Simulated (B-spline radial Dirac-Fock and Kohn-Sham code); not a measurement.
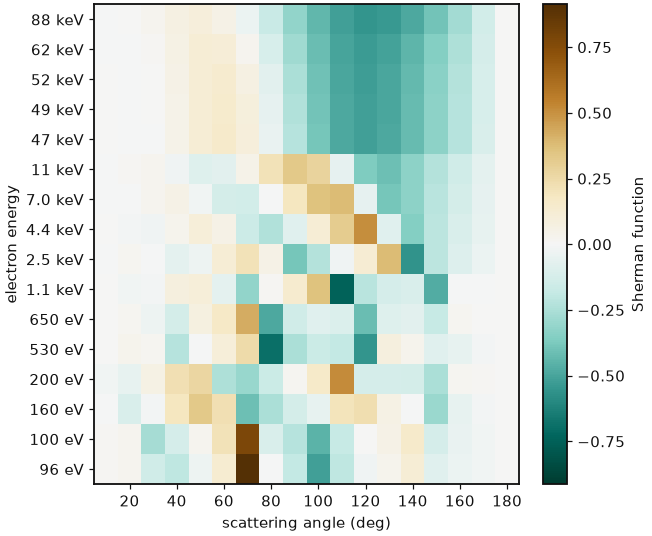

A map of the Sherman function for elastic electron scattering over angle and energy (one row an energy, not to scale). Species: neutral californium. Computed with a B-spline radial code: Dirac partial waves in the static Dirac–Fock field with Furness–McCarthy exchange, no polarisation or absorption.

### Where on the map is the spin polarisation largest?

The largest polarisation on this grid is S = 0.91 at 95.7 eV and 70°. At the highest energy, 88.1 keV, the extreme is −0.55 near 120°. The model is rough under about 200 eV.
